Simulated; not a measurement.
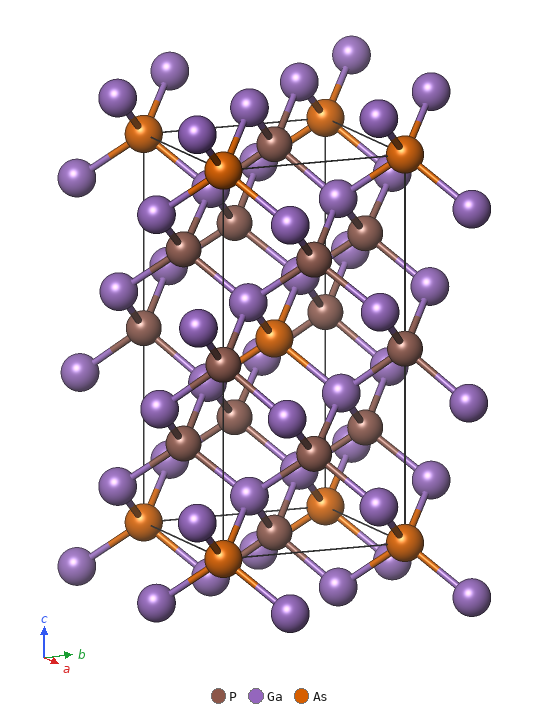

The structure above is drawn in ball-and-stick style and viewed slightly off an axis. One conventional unit cell is framed, with atoms on its boundary repeated. The first bonded neighbours in the surrounding cells are also shown.

Ga4AsP3, space group I-42m (No. 121), a = 5.50 Å, b = 5.50 Å, c = 11.01 Å, α = 90.00°, β = 90.00°, γ = 90.00°.

Theory: difference of finished runs, DFT, PBE with spin-orbit coupling, plane waves, PAW. Numerical settings: a basis cut at 420 eV.

Question: What does the calculation say: metal or gapped?

Answer: A semiconductor at this level, with a gap of 1.40 eV.

The cell started as a structure type filled with these elements by a generator (whether the compound takes this form wasn't checked). Earlier steps of the study may have refined or changed the cell and positions. It was run through an electronic-structure code as a DFT input.
